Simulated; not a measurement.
# HfB2/SiC/NbC: predicting the conductance of a thicker barrier

How it was computed: unnamed code, plane waves with PAW datasets, PBE. Interfaces are relaxed in a short slab (with D3(BJ) where the barrier is layered), set between ideal electrode layers that go on as semi-infinite leads, and the zero-bias conductance G at 300 K comes from T(E) on a typed mesh. The error is the largest of the program's estimates from energy step, mesh, the leads' potential steps and neutrality; its separate bound for narrow resonances between the energies solved isn't counted and can be far larger. The lower electrode is HfB2 (AlB2 0001), the upper NbC (rock salt 111) and the barrier SiC (wurtzite 0001), on a net of side 3.15 Å; d is the distance between the electrodes' last planes.

What is known so far:

| planes in the barrier | d (Å) | G (S/m²) | error (%) | lead step (meV) |
| --- | --- | --- | --- | --- |
| 4 | 7.38 | 1.22e14 | 34 | 61 |
| 8 | 12.41 | 4.64e13 | 64 | 60 |

Task: A further run has 12 planes, d = 17.43 Å. Fit G ∝ exp(−βd) to the rows shown and predict its conductance.

A: Through two points, β = ln(1.22e14 / 4.64e13) / (12.41 − 7.38) = 0.97 / 5.03 = 0.193 Å⁻¹. From the last point shown, G = 4.64e13 × exp(−0.193 × 5.02) = 1.76e13 S/m².

**The withheld run.** The run gave 7.86e12 S/m², with an error estimate of 72 % and a lead step of 60 meV. The prediction is 2.24 times that, too high by a factor of 2.2. Step by step the slopes are 0.19 and 0.35 Å⁻¹, rising with thickness. How much of this is a real bend and how much error of the rows wasn't traced.

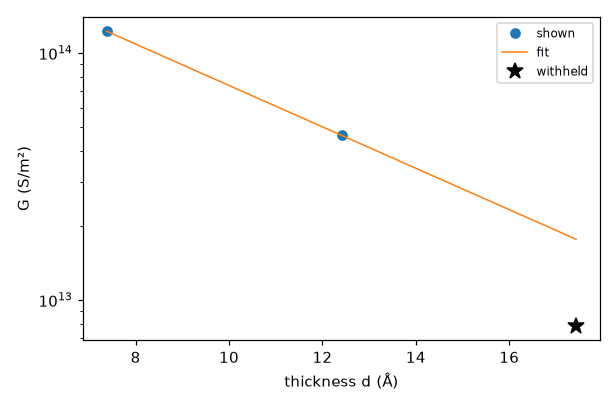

Fit and withheld run.

Caveats: The interfaces are ideal, one cell wide, strained to a common net and relaxed from one registry with their symmetry kept. PBE's gaps are too small, so true decay constants are likely larger where the Fermi level lies deep in a gap. No spin-orbit coupling, phonons, disorder or image charges enter. The rows shown are chosen by tests on error estimates (under 100 to 120 %), lead steps (under 150 meV, though the program warns over 25), intact interfaces and, for fits, a steady trend in the rows shown; the data set holds 414 series of this kind, and not all pass.

Wall times in the study that this comes from, which may hold more runs than are used here (PBE, cutoff 420 eV), all on 4 threads of Intel Xeon at 2.50GHz (Skylake/Cascade Lake), shared host:

| run | formula | atoms | k-mesh | wall time |
| --- | --- | --- | --- | --- |
| cell relaxation | HfB2 | 3 | 12×12×9 | 11 s |
| cell relaxation | NbC | 6 | 12×12×4 | 34 s |
| relaxation of atoms | HfNbSi2B2C3 | 18 | 8×8×1 | 4.7 min |
| SCF and transmission | Hf7Nb7Si2B16C10 | 42 | 12×12×1 | 5 min |
| SCF and transmission | Hf7Nb7Si4B16C12 | 46 | 12×12×1 | 5.8 min |
| SCF and transmission | Hf7Nb7Si6B16C14 | 50 | 12×12×1 | 6.9 min |
